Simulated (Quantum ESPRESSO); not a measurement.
# Core-hole calculation of the Ge K edge in Ca3GeN (Pm-3m)

Aim: the near-edge shape at the Ge K edge of Ca3GeN (Pm-3m), and what the core hole does to it.

Calculated with Quantum ESPRESSO 7.5; X-ray absorption near-edge structure, plane-wave PAW LDA, one-electron final states by a Lanczos continued fraction.

## (1) Set-up

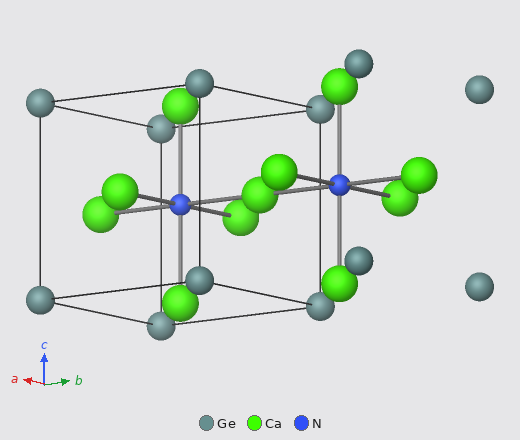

Start, viewed from a free direction; germanium teal, calcium green, nitrogen blue. 1×2×1 cells are drawn. Some periodic images of atoms are drawn too.

## (2) The field without a hole

The ground state comes first: it tells whether the system has a gap, which decides how the excited electron is treated.

Contents of scf.in:

```
&control
   calculation='scf', prefix='x', pseudo_dir='../pp', outdir='tmp', tprnfor=.true.
/
&system
   ibrav=0, nat=5, ntyp=3, nbnd=24
   ecutwfc=45, ecutrho=370
   occupations='smearing', smearing='mv', degauss=0.015
/
&electrons
   conv_thr=5.0e-08, electron_maxstep=120
   mixing_beta=0.5
/
ATOMIC_SPECIES
Ge3 1.0 Ge.lda-nx-kjpaw.UPF
Ca 1.0 Ca.lda-spn-kjpaw.UPF
N 1.0 N.lda-n-kjpaw.UPF
CELL_PARAMETERS angstrom
  4.75730000 0.00000000 0.00000000
  0.00000000 4.75730000 0.00000000
  0.00000000 0.00000000 4.75730000
ATOMIC_POSITIONS crystal
Ge3  0.00000000 0.00000000 0.00000000
Ca   0.50000000 0.50000000 0.00000000
Ca   0.50000000 0.00000000 0.50000000
Ca   0.00000000 0.50000000 0.50000000
N    0.50000000 0.50000000 0.50000000
K_POINTS automatic
6 6 6 0 0 0
```

Contents of Ge.lda-nx-kjpaw.ld1.in:

```
&input
   title='Ge', zed=32., rel=1, iswitch=3, dft='PZ',
   config='[Ar] 4s2 4p2 3d10 4d-1'
/
&inputp
   file_pseudopw='Ge.lda-nx-kjpaw.UPF', author='',
   lpaw=.true.,
   pseudotype=3,
   lloc=2,
   which_augfun='PSQ',
   rmatch_augfun_nc=.true.,
   nlcc=.true.,
   new_core_ps=.true.,
   rcore=1.8,
   tm=.true.,
   lgipaw_reconstruction=.true., use_paw_as_gipaw=.true.
/
5
4S  1  0  2.00  0.00  1.50  1.70  0.0
4S  1  0  0.00  0.30  1.50  1.70  0.0
4P  2  1  2.00  0.00  1.50  2.00  0.0
4P  2  1  0.00  2.00  1.50  2.00  0.0
4D  3  2  -2.00  0.50  2.20  2.20  0.0
```

Contents of Ca.lda-spn-kjpaw.ld1.in:

```
&input
   title='Ca', zed=20., rel=1, iswitch=3, dft='PZ',
   config='[Ar] 4s2 4p0 3d-1'
/
&inputp
   file_pseudopw='Ca.lda-spn-kjpaw.UPF', author='',
   lpaw=.true.,
   pseudotype=3,
   lloc=-1,
   rcloc=1.5,
   which_augfun='PSQ',
   rmatch_augfun_nc=.true.,
   nlcc=.true.,
   new_core_ps=.true.,
   rcore=1.0,
   tm=.true.,
   lgipaw_reconstruction=.true., use_paw_as_gipaw=.true.
/
6
3S  1  0  2.00  0.00  1.20  1.30  0.0
4S  2  0  2.00  0.00  1.20  1.30  0.0
3P  2  1  6.00  0.00  1.40  1.60  0.0
4P  3  1  0.00  0.00  1.40  1.60  0.0
3D  3  2  0.00  0.05  1.20  1.70  0.0
3D  3  2  0.00  1.00  1.20  1.70  0.0
```

Contents of N.lda-n-kjpaw.ld1.in:

```
&input
   title='N', zed=7., rel=1, iswitch=3, dft='PZ',
   config='[He] 2s2 2p3'
/
&inputp
   file_pseudopw='N.lda-n-kjpaw.UPF', author='',
   lpaw=.true.,
   pseudotype=3,
   lloc=-1,
   rcloc=1.2,
   which_augfun='PSQ',
   rmatch_augfun_nc=.true.,
   nlcc=.true.,
   new_core_ps=.true.,
   rcore=0.7,
   tm=.true.,
   lgipaw_reconstruction=.true., use_paw_as_gipaw=.true.
/
4
2S  1  0  2.00  0.00  1.00  1.30  0.0
2S  1  0  0.00  2.00  1.00  1.30  0.0
2P  2  1  3.00  0.00  0.90  1.35  0.0
2P  2  1  0.00  0.05  0.90  1.35  0.0
```

Launch:

```sh
$ OMP_NUM_THREADS=1 mpirun --oversubscribe --bind-to none -np 4 pw.x -nk 4 -in scf.in > scf.out
```

Output:

```text
     [... banner and references ...]
using ibrav=0 with symmetry is DISCOURAGED, use correct ibrav instead

     G-vector sticks info
     --------------------

     Using Slab Decomposition

     bravais-lattice index     =            0
     lattice parameter (alat)  =       8.9900  a.u.
     unit-cell volume          =     726.5713 (a.u.)^3
     number of atoms/cell      =            5
     number of atomic types    =            3
     number of electrons       =        39.00
     number of Kohn-Sham states=           24
     kinetic-energy cutoff     =      45.0000  Ry
     charge density cutoff     =     370.0000  Ry
     scf convergence threshold =      5.0E-08
     mixing beta               =       0.5000
     number of iterations used =            8  plain     mixing
     Exchange-correlation= SLA  PZ   NOGX NOGC
                           (   1   1   0   0   0   0   0)

     celldm(1)=   8.989994  celldm(2)=   0.000000  celldm(3)=   0.000000
     celldm(4)=   0.000000  celldm(5)=   0.000000  celldm(6)=   0.000000

     crystal axes: (cart. coord. in units of alat)
               a(1) = (   1.000000   0.000000   0.000000 )
               a(2) = (   0.000000   1.000000   0.000000 )
               a(3) = (   0.000000   0.000000   1.000000 )

     reciprocal axes: (cart. coord. in units 2 pi/alat)
               b(1) = (  1.000000  0.000000  0.000000 )
               b(2) = (  0.000000  1.000000  0.000000 )
               b(3) = (  0.000000  0.000000  1.000000 )

     PseudoPot. #1 for Ge:     Pseudo is Projector augmented-wave + core cor, Zval =  4.0

     PseudoPot. #2 for Ca:     Pseudo is Projector augmented-wave + core cor, Zval = 10.0

     ../pp/N.lda-n-kjpaw.UPF
     Pseudo is Projector augmented-wave + core cor, Zval =  5.0
     Shape of augmentation charge: PSQ
     Using radial grid of 1085 points,  4 beta functions with:
                l(1) =   0
                l(2) =   0
                l(3) =   1
                l(4) =   1
     Q(r) pseudized with 0 coefficients

     atomic species   valence    mass     pseudopotential
     Ge3               4.00     1.00000     Ge( 1.00)
     Ca               10.00     1.00000     Ca( 1.00)
     N                 5.00     1.00000     N ( 1.00)

     48 Sym. Ops., with inversion, found

   Cartesian axes

     site n.     atom                  positions (alat units)
         1        Ge3    tau(   1) = (   0.0000000   0.0000000   0.0000000  )
         2        Ca     tau(   2) = (   0.5000000   0.5000000   0.0000000  )
         3        Ca     tau(   3) = (   0.5000000   0.0000000   0.5000000  )
         4        Ca     tau(   4) = (   0.0000000   0.5000000   0.5000000  )
         5        N      tau(   5) = (   0.5000000   0.5000000   0.5000000  )

     number of k points=    20  Marzari-Vanderbilt smearing, width (Ry)=  0.0150
                       cart. coord. in units 2pi/alat
        k(    1) = (   0.0000000   0.0000000   0.0000000), wk =   0.0092593
        k(    2) = (   0.0000000   0.0000000   0.1666667), wk =   0.0555556
        k(    3) = (   0.0000000   0.0000000   0.3333333), wk =   0.0555556
        k(    4) = (   0.0000000   0.0000000  -0.5000000), wk =   0.0277778
        k(    5) = (   0.0000000   0.1666667   0.1666667), wk =   0.1111111
[...]
k(   18) = (   0.3333333   0.3333333  -0.5000000), wk =   0.1111111
        k(   19) = (   0.3333333  -0.5000000  -0.5000000), wk =   0.0555556
        k(   20) = (  -0.5000000  -0.5000000  -0.5000000), wk =   0.0092593

     Dense  grid:    87391 G-vectors     FFT dimensions: (  60,  60,  60)

     Smooth grid:    29423 G-vectors     FFT dimensions: (  40,  40,  40)

     Initial potential from superposition of free atoms

     starting charge      38.9868, renormalised to      39.0000
     Starting wfcs are   32 randomized atomic wfcs
     Checking if some PAW data can be deallocated...

[...]
ethr =  1.52E-04,  avg # of iterations =  4.7

     total energy              =    -576.48320902 Ry
     estimated scf accuracy    <       0.02162443 Ry

[...]
total energy              =    -576.47782403 Ry
[...]
iteration # 19     ecut=    45.00 Ry     beta= 0.50
     Davidson diagonalization with overlap
     ethr =  7.71E-10,  avg # of iterations =  5.7

     total energy              =    -576.47782420 Ry
     estimated scf accuracy    <       0.00000008 Ry

     iteration # 20     ecut=    45.00 Ry     beta= 0.50
     Davidson diagonalization with overlap
     ethr =  1.93E-10,  avg # of iterations =  5.0

     total energy              =    -576.47782424 Ry
     estimated scf accuracy    <       0.00000008 Ry

     iteration # 21     ecut=    45.00 Ry     beta= 0.50
     Davidson diagonalization with overlap
     ethr =  1.93E-10,  avg # of iterations =  1.2

     End of self-consistent calculation

          k = 0.0000 0.0000 0.0000 (  3743 PWs)   bands (ev):

   -32.4251 -32.3168 -32.3168 -13.9241 -13.9241 -13.9241 -13.6954 -13.6954
   -13.6954 -13.4255 -13.4255 -13.4255  -4.9770  -0.5305   6.2158   6.2158
     6.2158   8.0082   8.0082   8.0188   8.0188   8.0188   8.9695   9.3276

          k = 0.0000 0.0000 0.1667 (  3755 PWs)   bands (ev):

   -32.4186 -32.3232 -32.3168 -13.9069 -13.9069 -13.9050 -13.7013 -13.7013
   -13.6982 -13.4682 -13.4373 -13.4373  -4.8729  -0.4437   5.7648   6.1922
[...]
k = 0.0000 0.0000 0.3333 (  3727 PWs)   bands (ev):

[...]
k = 0.0000 0.0000-0.5000 (  3668 PWs)   bands (ev):

[...]
k = 0.0000 0.1667 0.1667 (  3731 PWs)   bands (ev):

[...]
k = 0.0000 0.1667 0.3333 (  3692 PWs)   bands (ev):

[...]
k = 0.0000 0.1667-0.5000 (  3700 PWs)   bands (ev):

[...]
k = 0.0000 0.3333 0.3333 (  3696 PWs)   bands (ev):

[...]
k = 0.0000 0.3333-0.5000 (  3702 PWs)   bands (ev):

[...]
k = 0.0000-0.5000-0.5000 (  3676 PWs)   bands (ev):

[...]
k = 0.1667 0.1667 0.1667 (  3713 PWs)   bands (ev):

[...]
k = 0.1667 0.1667 0.3333 (  3697 PWs)   bands (ev):

[...]
k = 0.1667 0.1667-0.5000 (  3712 PWs)   bands (ev):

[...]
k = 0.1667 0.3333 0.3333 (  3702 PWs)   bands (ev):

[...]
k = 0.1667 0.3333-0.5000 (  3714 PWs)   bands (ev):

[...]
k = 0.1667-0.5000-0.5000 (  3688 PWs)   bands (ev):

[...]
k = 0.3333 0.3333 0.3333 (  3710 PWs)   bands (ev):

[...]
k = 0.3333 0.3333-0.5000 (  3680 PWs)   bands (ev):

[...]
k = 0.3333-0.5000-0.5000 (  3708 PWs)   bands (ev):

[...]
k =-0.5000-0.5000-0.5000 (  3648 PWs)   bands (ev):

   -32.3515 -32.3515 -32.3515 -14.1897 -13.9373 -13.9373 -13.9373 -13.5539
   -13.5539 -13.5539 -13.3360 -13.3360  -3.7408   0.0646   4.4518   4.4518
     4.4518   6.2558   6.2558   6.2558   9.6487   9.6487   9.6487  10.9392

     the Fermi energy is     6.8751 ev

!    total energy              =    -576.47782421 Ry
     total all-electron energy =     -8373.882775 Ry
     estimated scf accuracy    <       0.00000003 Ry
     smearing contrib. (-TS)   =       0.00058755 Ry
     internal energy E=F+TS    =    -576.47841176 Ry

     The total energy is F=E-TS. E is the sum of the following terms:
     one-electron contribution =     -98.07598650 Ry
     hartree contribution      =      63.33185552 Ry
     xc contribution           =     -48.40803035 Ry
     ewald contribution        =    -168.82031753 Ry
     one-center paw contrib.   =    -324.50593290 Ry

     convergence has been achieved in  21 iterations

     Forces acting on atoms (cartesian axes, Ry/au):

     atom    1 type  1   force =     0.00000000    0.00000000    0.00000000
     atom    2 type  2   force =     0.00000000    0.00000000    0.00000000
     atom    3 type  2   force =     0.00000000    0.00000000    0.00000000
     atom    4 type  2   force =     0.00000000    0.00000000    0.00000000
     atom    5 type  3   force =     0.00000000    0.00000000    0.00000000

     Total force =     0.000000     Total SCF correction =     0.000000

     XML data file, charge density, pseudopotentials, collected wavefunctions

=------------------------------------------------------------------------------=
   JOB DONE.
=------------------------------------------------------------------------------=
```

Elapsed: 22 s, on 4 MPI ranks of Intel Xeon Platinum 8488C (Sapphire Rapids), shared host; peak memory 0.18 GiB; 86 s of CPU time.

Absorbing atoms carry a label of their own (element plus a letter or digit), as the spectrum program needs them as separate species.

The mesh shows no gap, so the system is treated as a metal and the core electron is put at the Fermi level (neutral cell).

## (3) Spectrum without a core hole, Ge atom 1

Without a hole the spectrum is the empty density of states of the right symmetry on the absorber, weighted by matrix elements. It needs only the small cell and serves as the baseline.

The absorber has 12 Ca at 3.36 Å (cuboctahedral, site symmetry m-3m).

Contents of xspectra.in:

```
&input_xspectra
   calculation='xanes_dipole', edge='K'
   prefix='x', outdir='tmp', xiabs=1, xe0=6.8751
   xonly_plot=.false., x_save_file='xanes.sav'
   xniter=3000, xcheck_conv=20, xerror=0.005
   xcoordcrys=.false., xepsilon(1)=1, xepsilon(2)=0, xepsilon(3)=0
/
&plot
   xnepoint=413, xemin=-10, xemax=45, terminator=.true., cut_occ_states=.true.
   xgamma=0.4
/
&pseudos
   filecore='../Ge.wfc'
/
&cut_occ
   cut_desmooth=0.1, cut_stepl=0.05, cut_stepu=0.05, cut_ierror=1e-5
/
5 5 5 0 0 0
```

Launch:

```sh
$ OMP_NUM_THREADS=1 mpirun --oversubscribe --bind-to none -np 4 xspectra.x -nk 4 -in xspectra.in > xspectra.out
```

Output:

```text
     [... banner and references ...]
Reading input_file

     calculation: xanes_dipole

     xepsilon  [cartesian coordinates]:   1.000000   0.000000   0.000000

     xonly_plot: FALSE
        => complete calculation: Lanczos + spectrum plot

     filecore (core-wavefunction file): ../Ge.wfc

     main plot parameters:
        cut_occ_states: TRUE
        gamma_mode:  constant
        -> using xgamma [eV]:  0.40
        xemin [eV]: -10.00
        xemax [eV]:  45.00
        xnepoint:  413
        xe0 [eV]:   6.875100 (energy zero read in input file)

[...]
x_save_file name:
     ->  xanes.sav
     x_save_file version:  2

     ... End STEP 1 ...

     ... Begin STEP 2 ...

     The spectrum is calculated using the following parameters:
        xe0 [eV]:    6.8751
        the occupied states are elimintate from the spectrum
        xemin [eV]: -10.00
        xemax [eV]:  45.00
        xnepoint:  413
        constant broadening parameter [eV]:    0.400
        Core level energy [eV]: -0.1110E+05
         (from electron binding energy of neutral atoms in X-ray data booklet)

     Cross-section successfully written in xanes.dat

     ... End STEP 2 ...

                                END JOB XSpectra
```

Elapsed: 27 s, on 4 MPI ranks; peak memory 0.15 GiB; 1.8 min of CPU time.

The core hole lives too briefly for so narrow a line (tabulated full width 2.0 eV). The run keeps xgamma small, and the tables are broadened afterwards: Lorentzian half width 0.98 eV up to 4 eV, rising linearly to 1.75 eV at 25 eV (not a setting of the program: the run's 0.4 eV curve was folded afterwards with a further Lorentzian).

The Ge K spectrum, Ge atom 1, no core hole (energy from the energy zero of the input (xe0, at the border of filled and empty states); intensity scaled to a mean of 1 over the first 20 eV; folded afterwards to Lorentzian half width 0.98 eV up to 4 eV, rising linearly to 1.75 eV at 25 eV; the points at xe0, where the cut of filled states can leave a spike, are interpolated):

```csv
E (eV),intensity
-2.0,0.17
-0.5,0.46
1.0,0.53
2.5,0.51
4.0,0.77
5.5,1.26
7.0,1.94
8.5,1.63
10.0,1.46
11.5,0.99
13.0,0.76
14.5,0.62
16.0,0.71
17.5,0.86
19.0,0.98
20.5,1.13
22.0,1.34
23.5,1.27
25.0,1.04
26.5,0.98
28.0,0.82
29.5,0.70
31.0,0.66
```

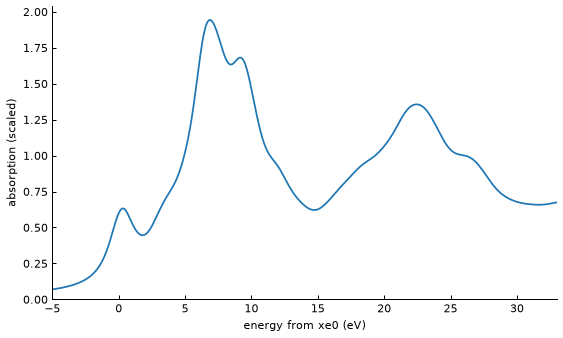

The Ge K edge, Ge atom 1, no core hole: main maxima at 6.8, 9.1 and 22.4 eV.

Main maxima below 30 eV (height): 0.3 eV (0.63), 6.8 eV (1.94), 9.1 eV (1.68) and 22.4 eV (1.36). A K edge sees empty p states on the absorber.

## (4) Supercell without a hole, the energy reference

The photon energy needs a difference of total energies, so the cell and mesh of the coming hole run are first run without a hole.

Contents of scf.in:

```
&control
   calculation='scf', prefix='x', pseudo_dir='../pp', outdir='tmp', tprnfor=.true.
/
&system
   ibrav=0, nat=10, ntyp=3, nbnd=48
   ecutwfc=45, ecutrho=370
   occupations='smearing', smearing='mv', degauss=0.015
/
&electrons
   conv_thr=1.0e-07, electron_maxstep=120
   mixing_beta=0.5
/
ATOMIC_SPECIES
Ge 1.0 Ge.lda-nx-kjpaw.UPF
Ca 1.0 Ca.lda-spn-kjpaw.UPF
N 1.0 N.lda-n-kjpaw.UPF
CELL_PARAMETERS angstrom
  4.75730000 0.00000000 4.75730000
  0.00000000 4.75730000 4.75730000
  0.00000000 -4.75730000 4.75730000
ATOMIC_POSITIONS crystal
Ge   0.00000000 0.00000000 0.00000000
Ge   0.00000000 0.50000000 0.50000000
Ca   0.50000000 0.00000000 0.50000000
Ca   0.50000000 0.50000000 0.00000000
Ca   0.50000000 0.00000000 0.00000000
Ca   0.50000000 0.50000000 0.50000000
Ca   0.00000000 0.50000000 0.00000000
Ca   0.00000000 0.00000000 0.50000000
N    0.50000000 0.25000000 0.75000000
N    0.50000000 0.75000000 0.25000000
K_POINTS automatic
5 5 5 0 0 0
```

Launch:

```sh
$ OMP_NUM_THREADS=1 mpirun --oversubscribe --bind-to none -np 4 pw.x -nk 4 -in scf.in > scf.out
```

Output:

```text
     [... banner and references ...]
[banner, memory and clock lines left out]
Found identity + (  0.0000 -0.5000 -0.5000) symmetry
     This is a supercell, fractional translations are disabled
     using ibrav=0 with symmetry is DISCOURAGED, use correct ibrav instead

     G-vector sticks info

     bravais-lattice index     =            0
     lattice parameter (alat)  =      12.7138  a.u.
     unit-cell volume          =    1453.1425 (a.u.)^3
[...]
atom    1 type  1   force =     0.00000000    0.00000000    0.00000000
     atom    2 type  1   force =     0.00000000    0.00000000    0.00000000
     atom    3 type  2   force =     0.00000000    0.00000000   -0.00000000
[...]
atom    9 type  3   force =    -0.00000000    0.00000000   -0.00000000
     atom   10 type  3   force =     0.00000000   -0.00000000    0.00000000

     Total force =     0.000000     Total SCF correction =     0.000000

     XML data file, charge density, pseudopotentials, collected wavefunctions
[key lines of the parts left out:]
!    total energy              =   -1152.95533253 Ry
the Fermi energy is     6.8986 ev
convergence has been achieved in  24 iterations
```

Elapsed: 68 s, on 4 MPI ranks; peak memory 0.33 GiB.

Reference energy: -227864.954 eV with the cores included.

[end of part 1 of 4]

[Banner, clock and machine lines of the logs are left out without a mark of their own.]

[Logs are printed without paths, hosts, clocks, repeated set-up lines and the standing remarks that a program may print on its own settings, such as how far it seeks lower states.]

[Hosts, paths, dates, database ids (printed as entryN), source tags and the programs' standing remarks are cut or masked in the printed files.]

[Lists of maxima count a maximum above −3 eV only where it reaches 4 % of the highest in the window and stands out from its surroundings by 2 % of it (1.5 % where it reaches 55 %); shoulders and weaker maxima are passed over, and of the rest the first, up to two pre-edge ones and the few strongest are named.]
